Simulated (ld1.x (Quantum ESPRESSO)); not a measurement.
## Pseudopotential generation, with input and output: N

- system: nitrogen (N, Z = 7), core [He], reference valence 2s1.5 2p3.5, valence charge 5.
- method: PAW potential, BLYP, scalar-relativistic, made with ld1.x (Quantum ESPRESSO) 7.5

Results in brief:

- outcome: generated
- cutoffs needed: 30 Ry and 35 Ry (the cutoffs, on a coarse ladder, from which the occupation-weighted sum of valence levels, in a spherical-Bessel basis at the reference potential, stays within 10 and 1 mRy of its value at 400 Ry); ghost states and empty shells don't enter this sum
- ghost test: no ghost state below the valence levels in the s, p, d, f channels (spherical-Bessel basis up to 400 Ry, 20 bohr box)
- configuration tests: test run stopped at test 5 of 7 (negative rho)
- lowest eigenvalue of the overlap operator S in a Bessel basis (separate test): 0.55 (s channel)
- largest excitation error among the tests solved: +24 meV (all-electron minus pseudo) for 2s2 2p1
- range over which the phases arctan(r u′/u) at the test radius agree within 0.05 rad (a looser test near the poles than one of phase shifts): s: over the whole range computed; p: over the whole range computed
- hardware: 1 CPU thread, shared host
- wall time: 2.3 s

Input:
```
 &input
   title='N', zed=7., rel=1, dft='BLYP', iswitch=3,
   config='[He] 2s1.5 2p3.5',
   nld=2, rlderiv=1.65, eminld=-3.0, emaxld=5.0, deld=0.02
 /
 &inputp
   pseudotype=3, lpaw=.true., tm=.true., lloc=-1, rcloc=1.02,
   nlcc=.true., new_core_ps=.true., rcore=1.25,
   which_augfun='BESSEL', rmatch_augfun=0.82,
   file_pseudopw='N.UPF', file_wfcaegen='ae.wfc', file_wfcncgen='nc.wfc', file_beta='beta', file_chi='chi', file_wfcusgen='us.wfc'
 /
4
2S  1  0   1.50   0.00  1.02  1.36  0.0
2S  1  0   0.00   0.75  1.02  1.36  0.0
2P  2  1   3.50   0.00  1.24  1.52  0.0
2P  2  1   0.00   1.00  1.24  1.52  0.0
 &test
   configts(1)='2s1.5 2p3.5'
 /
```

Input of the test run:
```
 &input
   title='N', zed=7., rel=1, dft='BLYP', iswitch=2,
   config='[He] 2s1.5 2p3.5'
 /
 &test
   file_pseudo='N.UPF', nconf=8,
   configts(1)='2s1.5 2p3.5',
   configts(2)='2s2 2p3',
   configts(3)='2s2 2p2',
   configts(4)='2s2 2p1',
   configts(5)='2s1 2p4',
   configts(6)='2s1 2p0',
   configts(7)='2s0 2p5',
   configts(8)='2s2 2p0'
 /
```

Run as:
```bash
ld1.x < N.in > N.out
```

Log:
```
     Program LD1 v.7.5
     --------------------------- All-electron run ----------------------------

     N
     scalar relativistic calculation

     atomic number is  7.00
     dft =BLYP   lsd =0 sic =0 latt =0  beta=0.20 tr2=1.0E-14
     Exchange-correlation= BLYP
                           (   1   3   1   3   0   0   0)
     mesh =1085 r(mesh) =  99.89202 a.u. xmin = -7.00 dx = 0.01250
     1 Ry =  13.60569312 eV, c = 137.03599908

     n l     nl                  e(Ry)          e(Ha)          e(eV)
     1 0     1S 1( 2.00)       -28.3531       -14.1765      -385.7632
     2 0     2S 1( 1.50)        -1.3723        -0.6861       -18.6708
     2 1     2P 1( 3.50)        -0.5342        -0.2671        -7.2687

     final scf error:  7.2E-15 reached in  25 iterations

     Etot =    -108.618403 Ry,     -54.309202 Ha,   -1477.828663 eV

     Ekin =     108.430420 Ry,      54.215210 Ha,    1475.271021 eV
     Encl =    -255.485252 Ry,    -127.742626 Ha,   -3476.053942 eV
     Eh   =      51.645284 Ry,      25.822642 Ha,     702.669879 eV
     Exc  =     -13.208854 Ry,      -6.604427 Ha,    -179.715620 eV

     normalization and overlap integrals

     s(1S/1S) =  1.000000  <r> =   0.2297  <r2> =    0.0714  r(max) =   0.1483
     s(2S/2S) =  1.000000  <r> =   1.3187  <r2> =    2.1151  r(max) =   1.0041
     s(2P/2P) =  1.000000  <r> =   1.4789  <r2> =    2.9045  r(max) =   0.9671

     ------------------------ End of All-electron run ------------------------

     --------------------- Generating PAW atomic setup --------------------

      Generating local potential from pseudized AE potential:
      Matching radius rcloc =   1.0200

      Local pseudo, rcloc= 1.030 Estimated cut-off energy=    22.80 Ry

      Computing core charge for nlcc:

       r > 1.26 : true rho core
      Core charge pseudized with two Bessel functions
      Integrated core pseudo-charge :   0.01
      Wfc-us  2S rcutus= 1.355  Estimated cut-off energy=    25.73 Ry
      Wfc-us  2S rcutus= 1.355  Estimated cut-off energy=    33.63 Ry
      Wfc-us  2P rcutus= 1.536  Estimated cut-off energy=    32.95 Ry
      Wfc-us  2P rcutus= 1.536  Estimated cut-off energy=    45.23 Ry

     Required augmentation: BESSEL   radius:    0.820000
     Suggested rho cutoff for augmentation:  80.63 Ry

     Estimated PAW energy =  -27.321177 Ryd

     The PAW screened D coefficients
     2.09223     1.62189     0.00000     0.00000
     1.62189     1.26744     0.00000     0.00000
     0.00000     0.00000    -0.42013    -0.26137
     0.00000     0.00000    -0.26137    -0.14705

     The PAW descreened D coefficients (US)
     0.45737     0.34349     0.00000     0.00000
     0.34349     0.26021     0.00000     0.00000
     0.00000     0.00000     1.18786     1.03460
     0.00000     0.00000     1.03460     0.89918

     ------------------- End of pseudopotential generation -------------------

     --------------------------- All-electron run ----------------------------

     N
     scalar relativistic calculation

     atomic number is  7.00
     dft = SLA  LYP  B88  BLYP   lsd =0 sic =0 latt =0  beta=0.20 tr2=1.0E-14
     Exchange-correlation=  SLA  LYP  B88  BLYP
                           (   1   3   1   3   0   0   0)
     mesh =1085 r(mesh) =  99.89202 a.u. xmin = -7.00 dx = 0.01250
     1 Ry =  13.60569312 eV, c = 137.03599908

     n l     nl                  e(Ry)          e(Ha)          e(eV)
     1 0     1S 1( 2.00)       -28.3531       -14.1765      -385.7632
     2 0     2S 1( 1.50)        -1.3723        -0.6861       -18.6708
     2 1     2P 1( 3.50)        -0.5342        -0.2671        -7.2687

     final scf error:  7.2E-15 reached in  25 iterations

     Etot =    -108.618403 Ry,     -54.309202 Ha,   -1477.828663 eV

     Ekin =     108.430420 Ry,      54.215210 Ha,    1475.271021 eV
     Encl =    -255.485252 Ry,    -127.742626 Ha,   -3476.053942 eV
     Eh   =      51.645284 Ry,      25.822642 Ha,     702.669879 eV
     Exc  =     -13.208854 Ry,      -6.604427 Ha,    -179.715620 eV

     normalization and overlap integrals

     s(1S/1S) =  1.000000  <r> =   0.2297  <r2> =    0.0714  r(max) =   0.1483
     s(2S/2S) =  1.000000  <r> =   1.3187  <r2> =    2.1151  r(max) =   1.0041
     s(2P/2P) =  1.000000  <r> =   1.4789  <r2> =    2.9045  r(max) =   0.9671

     ------------------------ End of All-electron run ------------------------

     Computing logarithmic derivative in   1.64520
     Computing logarithmic derivative in   1.64520
     Computing the partial wave expansion
     R is outside the sphere for l=    0 j= 0.00
     R is outside the sphere for l=    0 j= 0.00
     R is outside the sphere for l=    1 j= 0.00
     R is outside the sphere for l=    1 j= 0.00

     ---------------------- Testing the pseudopotential ----------------------

     N
     scalar relativistic calculation

     atomic number is  7.00   valence charge is  5.00
     dft = SLA  LYP  B88  BLYP   lsd =0 sic =0 latt =0  beta=0.20 tr2=1.0E-14
     mesh =1085 r(mesh) =  99.89202 xmin = -7.00 dx = 0.01250

     n l     nl             e AE (Ry)        e PS (Ry)    De AE-PS (Ry)
     1 0     2S   1( 1.50)       -1.37228       -1.37229        0.00001
     2 1     2P   1( 3.50)       -0.53424       -0.53424        0.00000

     eps = 9.1E-15  iter =  9

     Etot =    -108.618403 Ry,     -54.309202 Ha,   -1477.828663 eV
     Etotps =   -27.321189 Ry,     -13.660595 Ha,    -371.723716 eV

     Ekin =      20.129927 Ry,      10.064964 Ha,     273.881612 eV
     Encl =     -50.487090 Ry,     -25.243545 Ha,    -686.911854 eV
     Ehrt =      16.244824 Ry,       8.122412 Ha,     221.022090 eV
     Ecxc =     -13.208850 Ry,      -6.604425 Ha,    -179.715564 eV
     (Ecc =      -0.003012 Ry,      -0.001506 Ha,      -0.040982 eV)

     ---------------------- End of pseudopotential test ----------------------
```

Output of the test run (extracts):
```
     ---------------------- Testing the pseudopotential ----------------------

     N
     scalar relativistic calculation

     atomic number is  7.00   valence charge is  5.00
     dft =SLA  LYP  B88  BLYP   lsd =0 sic =0 latt =0  beta=0.20 tr2=1.0E-14
     mesh =1085 r(mesh) =  99.89202 xmin = -7.00 dx = 0.01250

     n l     nl             e AE (Ry)        e PS (Ry)    De AE-PS (Ry)
     1 0     2S   1( 1.50)       -1.37228       -1.37229        0.00001
     2 1     2P   1( 3.50)       -0.53424       -0.53424        0.00000

     eps = 6.5E-15  iter = 10

     Etot =    -108.618403 Ry,     -54.309202 Ha,   -1477.828663 eV
     Etotps =   -27.321189 Ry,     -13.660595 Ha,    -371.723716 eV

     Ekin =      20.129927 Ry,      10.064964 Ha,     273.881612 eV
     Encl =     -50.487090 Ry,     -25.243545 Ha,    -686.911854 eV
     Ehrt =      16.244824 Ry,       8.122412 Ha,     221.022090 eV
     Ecxc =     -13.208850 Ry,      -6.604425 Ha,    -179.715564 eV
     (Ecc =      -0.003012 Ry,      -0.001506 Ha,      -0.040982 eV)

     ---------------------- End of pseudopotential test ----------------------

     ---------------------- Testing the pseudopotential ----------------------

     N
     scalar relativistic calculation

     atomic number is  7.00   valence charge is  5.00
     dft =SLA  LYP  B88  BLYP   lsd =0 sic =0 latt =0  beta=0.20 tr2=1.0E-14
     mesh =1085 r(mesh) =  99.89202 xmin = -7.00 dx = 0.01250

     n l     nl             e AE (Ry)        e PS (Ry)    De AE-PS (Ry)
     1 0     2S   1( 2.00)       -1.35585       -1.35620        0.00035
     2 1     2P   1( 3.00)       -0.51918       -0.51911       -0.00008

     eps = 8.8E-15  iter = 48

     Etot =    -109.037081 Ry,     -54.518541 Ha,   -1483.525065 eV
     Etotps =   -27.739954 Ry,     -13.869977 Ha,    -377.421305 eV
     dEtot_ae =      -0.418678 Ry
     dEtot_ps =      -0.418765 Ry,   Delta E=       0.000087 Ry

     Ekin =      20.576429 Ry,      10.288214 Ha,     279.956574 eV
     Encl =     -51.382031 Ry,     -25.691016 Ha,    -699.088151 eV
     Ehrt =      16.335429 Ry,       8.167714 Ha,     222.254827 eV
     Ecxc =     -13.269780 Ry,      -6.634890 Ha,    -180.544555 eV
     (Ecc =      -0.003012 Ry,      -0.001506 Ha,      -0.040982 eV)

     ---------------------- End of pseudopotential test ----------------------

     ---------------------- Testing the pseudopotential ----------------------

     N
     scalar relativistic calculation

     atomic number is  7.00   valence charge is  5.00
     dft =SLA  LYP  B88  BLYP   lsd =0 sic =0 latt =0  beta=0.20 tr2=1.0E-14
     mesh =1085 r(mesh) =  99.89202 xmin = -7.00 dx = 0.01250

     n l     nl             e AE (Ry)        e PS (Ry)    De AE-PS (Ry)
     1 0     2S   1( 2.00)       -2.37624       -2.37736        0.00112
     2 1     2P   1( 2.00)       -1.52036       -1.52001       -0.00035

     eps = 4.5E-13  iter =201

     Etot =    -108.039367 Ry,     -54.019684 Ha,   -1469.950479 eV
     Etotps =   -26.742372 Ry,     -13.371186 Ha,    -363.848509 eV
     dEtot_ae =       0.579036 Ry
     dEtot_ps =       0.578817 Ry,   Delta E=       0.000219 Ry

     Ekin =      19.564405 Ry,       9.782203 Ha,     266.187296 eV
     Encl =     -45.394821 Ry,     -22.697411 Ha,    -617.628004 eV
     Ehrt =      11.596591 Ry,       5.798295 Ha,     157.779655 eV
     Ecxc =     -12.508547 Ry,      -6.254274 Ha,    -170.187456 eV
     (Ecc =      -0.003012 Ry,      -0.001506 Ha,      -0.040982 eV)

     ---------------------- End of pseudopotential test ----------------------

     ---------------------- Testing the pseudopotential ----------------------

     N
     scalar relativistic calculation

     atomic number is  7.00   valence charge is  5.00
     dft =SLA  LYP  B88  BLYP   lsd =0 sic =0 latt =0  beta=0.20 tr2=1.0E-14
     mesh =1085 r(mesh) =  99.89202 xmin = -7.00 dx = 0.01250

     n l     nl             e AE (Ry)        e PS (Ry)    De AE-PS (Ry)
     1 0     2S   1( 2.00)       -3.60567       -3.61074        0.00507  !
     2 1     2P   1( 1.00)       -2.76048       -2.75683       -0.00365

     eps = 1.1E-10  iter =201

     Etot =    -105.917184 Ry,     -52.958592 Ha,   -1441.076706 eV
     Etotps =   -24.621711 Ry,     -12.310856 Ha,    -334.995446 eV
     dEtot_ae =       2.701219 Ry
     dEtot_ps =       2.699478 Ry,   Delta E=       0.001741 Ry

     Ekin =      17.308706 Ry,       8.654353 Ha,     235.496940 eV
     Encl =     -37.411160 Ry,     -18.705580 Ha,    -509.004759 eV
     Ehrt =       7.036381 Ry,       3.518190 Ha,      95.734840 eV
     Ecxc =     -11.555638 Ry,      -5.777819 Ha,    -157.222467 eV
     (Ecc =      -0.003012 Ry,      -0.001506 Ha,      -0.040982 eV)

     ---------------------- End of pseudopotential test ----------------------

     ---------------------- Testing the pseudopotential ----------------------

     N
     scalar relativistic calculation

     atomic number is  7.00   valence charge is  5.00
     dft =SLA  LYP  B88  BLYP   lsd =0 sic =0 latt =0  beta=0.20 tr2=1.0E-14
     mesh =1085 r(mesh) =  99.89202 xmin = -7.00 dx = 0.01250

     n l     nl             e AE (Ry)        e PS (Ry)    De AE-PS (Ry)
     1 0     2S   1( 1.00)       -1.38799       -1.38795       -0.00004
     2 1     2P   1( 4.00)       -0.54858       -0.54858        0.00001

     eps = 7.0E-15  iter =  9

     Etot =    -108.199036 Ry,     -54.099518 Ha,   -1472.122884 eV
     Etotps =   -26.901833 Ry,     -13.450916 Ha,    -366.018081 eV
     dEtot_ae =       0.419367 Ry
     dEtot_ps =       0.419356 Ry,   Delta E=       0.000011 Ry

     Ekin =      19.668220 Ry,       9.834110 Ha,     267.599762 eV
     Encl =     -49.579859 Ry,     -24.789930 Ha,    -674.568352 eV
     Ehrt =      16.159650 Ry,       8.079825 Ha,     219.863233 eV
     Ecxc =     -13.149843 Ry,      -6.574921 Ha,    -178.912725 eV
     (Ecc =      -0.003012 Ry,      -0.001506 Ha,      -0.040982 eV)

     ---------------------- End of pseudopotential test ----------------------
```

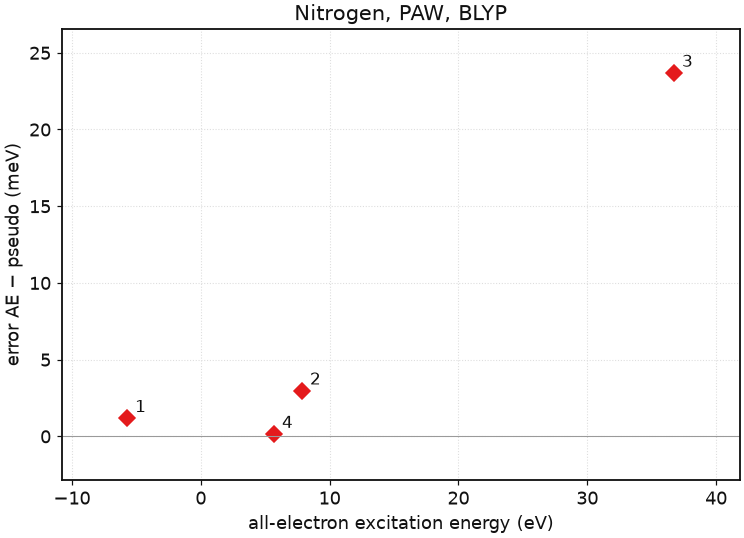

Errors, all-electron minus pseudo, of the energies of valence configurations relative to the unpolarised reference 2s1.5 2p3.5. Points: 1 = 2s2 2p3; 2 = 2s2 2p2; 3 = 2s2 2p1; 4 = 2s1 2p4. Not all tests gave a result: test run stopped at test 5 of 7 (negative rho).

- Worst configuration: 2s2 2p1 (charge +2): the error is +24 meV on an all-electron energy of +36.75 eV relative to the reference, or 0.064 %.
- Errors in meV: 2s2 2p3: +1.2; 2s2 2p2: +3.0; 2s2 2p1: +24; 2s1 2p4: +0.1.
- Configurations within 10 meV and within 50 meV: 3 and 4 of 4.

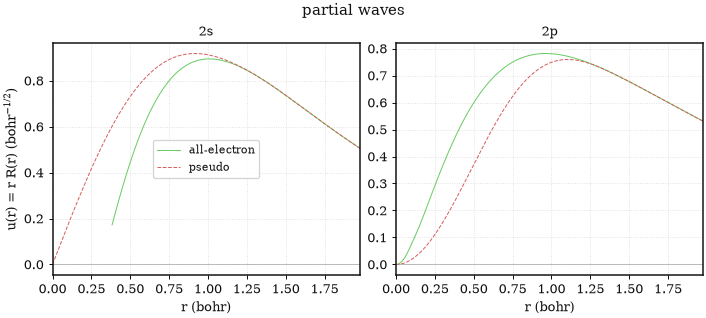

Pseudo-waves (dashed) against the all-electron radial functions (solid). The innermost oscillations of some all-electron curves aren't drawn. Reference configuration 2s1.5 2p3.5.

- Matching radii: 2s at 1.36 bohr; 2p at 1.52 bohr. The curves merge smoothly, so the plot gives these only roughly.
- Nodes of the pseudo-waves: 2s has no node; 2p has no node.
- Cutoffs needed: 30 Ry (loose) and 35 Ry (tight), as the cutoffs, on a coarse ladder, from which the occupation-weighted sum of valence levels, in a spherical-Bessel basis at the reference potential, stays within 10 and 1 mRy of its value at 400 Ry.

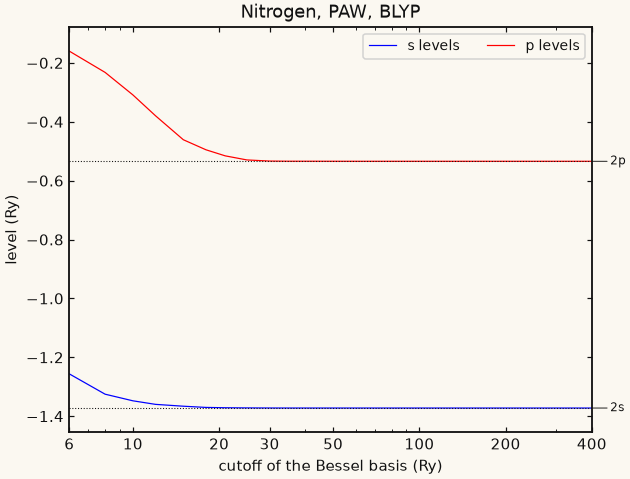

The pseudo-atom Hamiltonian at the reference potential is diagonalised in spherical Bessel functions (20 bohr box) up to the cutoff. Curves: the lowest levels of each channel that holds a bound state. Dotted lines: the all-electron valence levels.

- Ghost states: no ghost state below the valence levels in the s, p, d, f channels. The curves of the valence states settle on the dotted lines.
- All-electron valence levels: 2s: -1.37 Ry; 2p: -0.53 Ry.

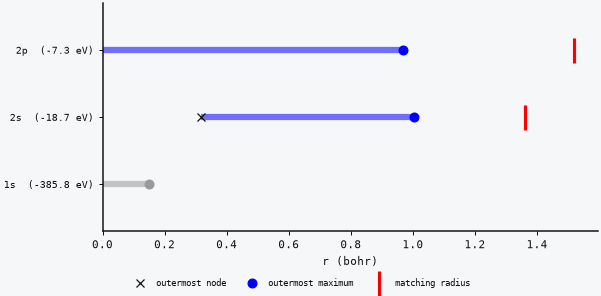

Outer shells of the all-electron reference atom: each bar runs from the outermost node (or the nucleus) to the outermost maximum of u(r); the tick is the radius chosen for the pseudo-wave. Shells without a tick have no pseudo-wave of their own. Levels, nodes and maxima are from ld1.x, scalar-relativistic.

- Radii against the shells: 2s: 1.36 bohr, outside the maximum; 2p: 1.52 bohr, outside the maximum.

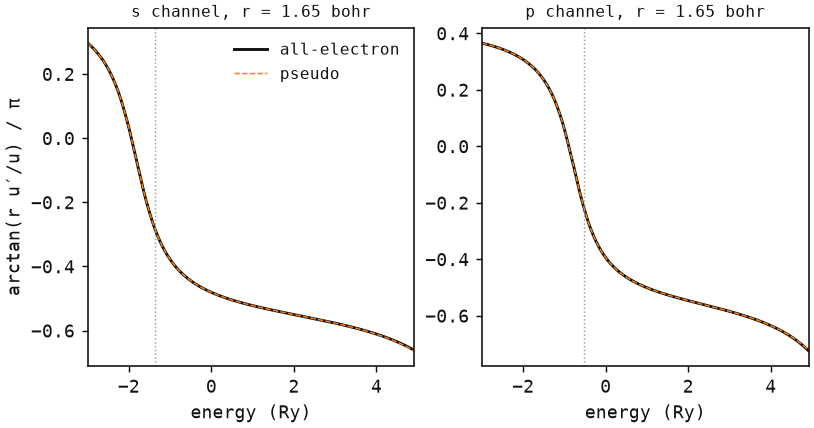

Unwrapped phase arctan(r u′/u) in units of π against energy, all-electron (solid) and pseudo (dashed); the pseudo phase is matched to the all-electron one at the reference energy. Here u = r R(r). The dotted line marks the reference energy of the channel.

- Range over which the phases agree within 0.05 rad: s: over the whole range drawn; p: over the whole range drawn.
- Ghost states: the plot shows none: the two phases stay within 0.01 rad of each other in all channels drawn. The separate test gives: no ghost state below the valence levels in the s, p, d, f channels.
